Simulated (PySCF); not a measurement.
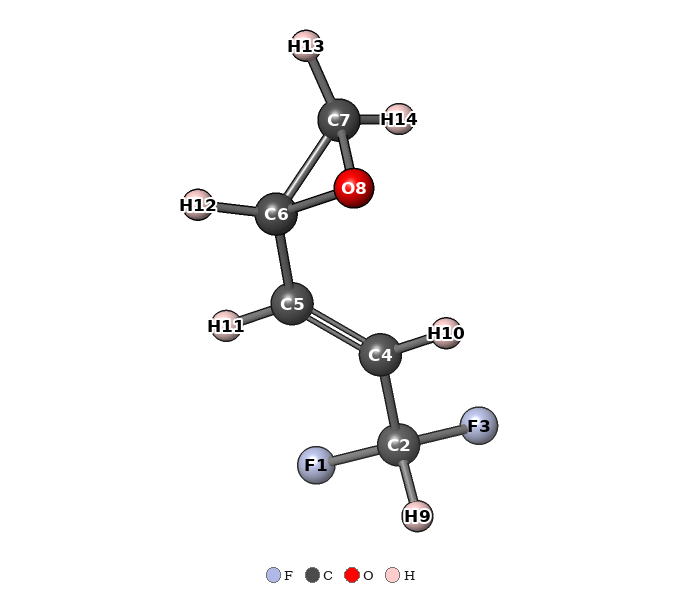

The geometry was computed by an optimisation with GFN2-xTB. No frequency run is at hand to confirm it as a minimum. Electric field gradients from the ground-state density, B3LYP/pcJ-1 (PySCF 2.14.0), non-relativistic apart from any core potentials.

Give the largest field-gradient component, the quadrupole coupling constant and the asymmetry for 17O at O8 (Q = −25.6 mb), 2H at H9 (Q = 2.86 mb), 2H at H10 (Q = 2.86 mb).

| atom | V_zz (a.u.) | e²qQ/h (MHz) | η |
| --- | --- | --- | --- |
| O8 | −2.205 | 13.26 | 0.06 |
| H9 | 0.254 | 0.171 | 0.03 |
| H10 | 0.310 | 0.208 | 0.08 |

Timing: the B3LYP/pcJ-1 indirect spin-spin coupling run behind this (14 atoms in its input) took 80 s on one thread (processor not recorded).
